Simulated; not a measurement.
## Electronic structure of AlF$_{2}$H$_{4}$NS in real space

Input

```
crystal:
  periodic: [false, false, false]
  atoms:
    - {symbol: Al, position_ang: [-0.853369, 0.250323, -0.254455]}
    - {symbol: S, position_ang: [1.405204, 0.898823, -1.154656]}
    - {symbol: F, position_ang: [-1.360622, -0.390358, -1.697556]}
    - {symbol: F, position_ang: [-1.264023, 1.809727, 0.132614]}
    - {symbol: H, position_ang: [1.957493, 1.135126, 0.047661]}
    - {symbol: N, position_ang: [-0.547613, -0.872950, 1.079984]}
    - {symbol: H, position_ang: [1.888179, -0.354681, -1.198077]}
    - {symbol: H, position_ang: [-0.640089, -1.871661, 0.995179]}
    - {symbol: H, position_ang: [-0.585060, -0.604249, 2.049306]}
basis:
  gaussian: {orbitals: def2-TZVPP}
hamiltonian: {xc: pbe0, dispersion: d4}
output: {orbitals: {seedname: orbitals}}
```

Launched as:

```sh
dft run in.yaml --threads 4 --pin off --events-out ev --progress --plain --max-ram 9574MiB
```

The product side of a reaction path; geometry: PBE0-D4/def2-TZVP.

Method: RKS PBE0-D4/def2-TZVPP.

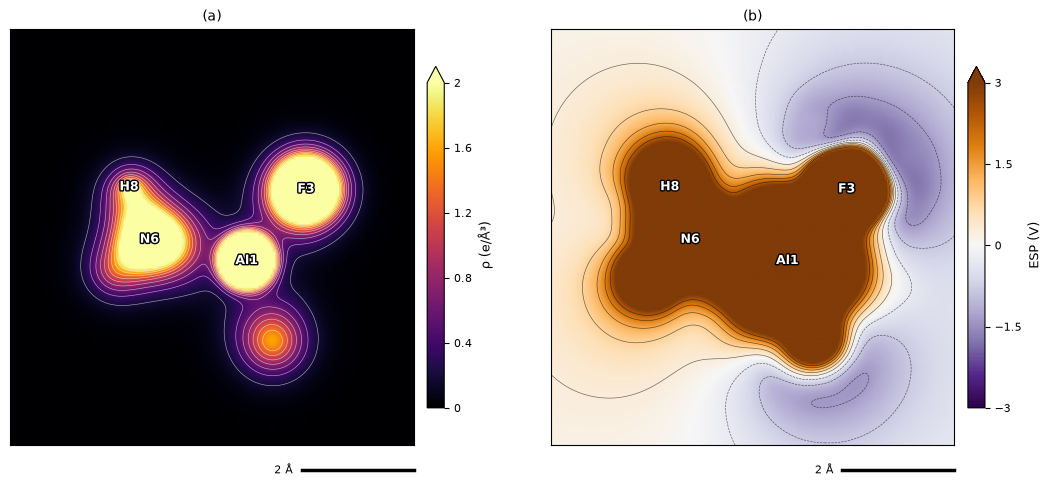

Figure 1. (a) total electron density; (b) electrostatic potential on the plane of atoms F3, Al1 and N6.

Read the bonding off the picture.

- The plane passes through Al, F, N and H nuclei.
- Al–F (1.66 Å): ρ at the midpoint is about 0.89 e/Å³.
- Al–N (1.77 Å): ρ at the midpoint is about 0.87 e/Å³.
- N–H (1.01 Å): ρ is about 2.9 e/Å³ halfway.
- In this plane, outside the dense part of the molecule, the potential is most negative (−1.8 V) near F3.

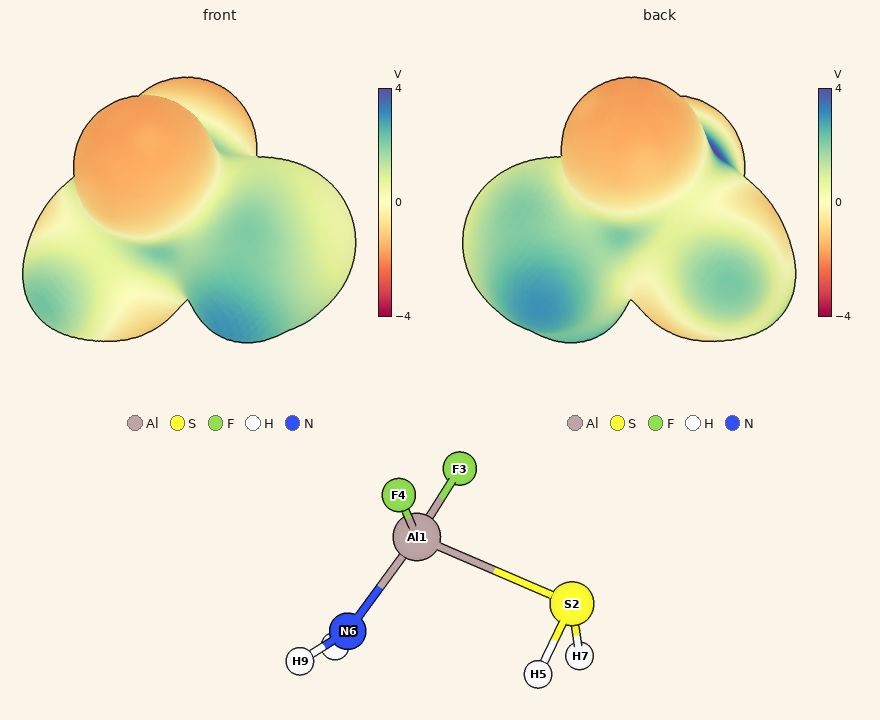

Figure 2. The molecular electrostatic potential painted on the density surface at 0.004 e/bohr³, seen from the front and from behind; the colour scale runs from red (negative) to blue (positive). The bare structure is drawn below in the same view.

Where is the surface potential most negative and most positive?

The most negative region (about −1.8 V) lies over F3 and F4, the most positive (about +3.5 V) over Al1.

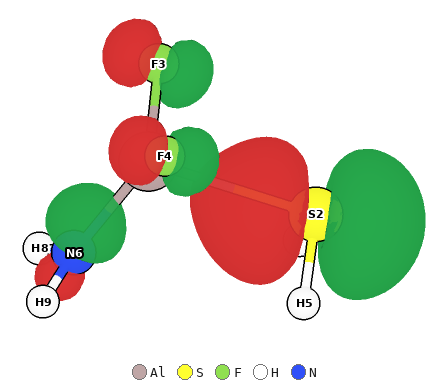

Figure 3. The HOMO−1 at ±0.15 Å⁻³ᐟ² (green and red are the two phases), seen at a tilt.

Describe this orbital and give its energy.

It lies mainly on S2 (about 60 %), F3 (about 10 %), F4 (about 10 %) and N6 (about 10 %). Its energy is −9.44 eV.

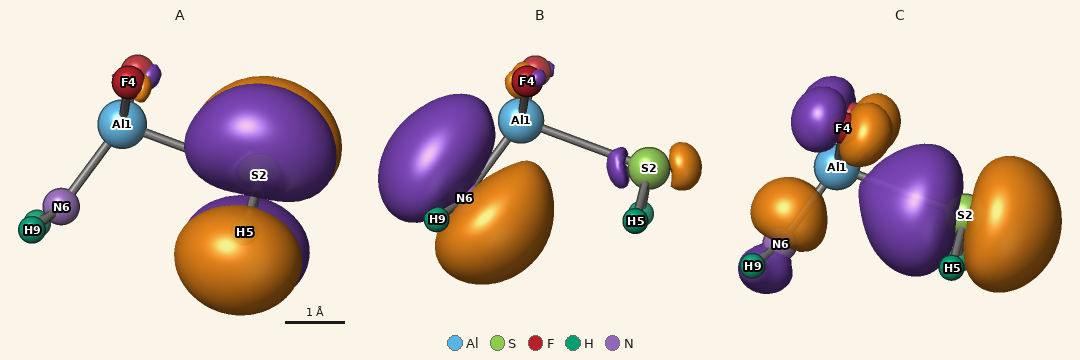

Figure 4. Three frontier orbitals at ±0.1 Å⁻³ᐟ² (orange and purple are the two phases), in no order.

Order the three orbitals by energy and name them.

C is the HOMO−1 (−9.44 eV). It lies mainly on S2 (about 60 %), F3 (about 10 %), F4 (about 10 %) and N6 (about 10 %). B is the HOMO (−7.18 eV). It lies mainly on N6 (about 70 %); largely a lone pair of N6. A is the LUMO (−0.58 eV). It lies mainly on S2 (about 55 %), H5 (about 20 %) and H7 (about 20 %).

What is the HOMO–LUMO gap?

6.60 eV between the orbital energies.

Cost: the PBE0-D4/def2-TZVPP run behind this (9 atoms in its input) needed 1.6 s of wall time on 4 threads of Intel Xeon 6975P-C. The host was shared, and the program was a development build.
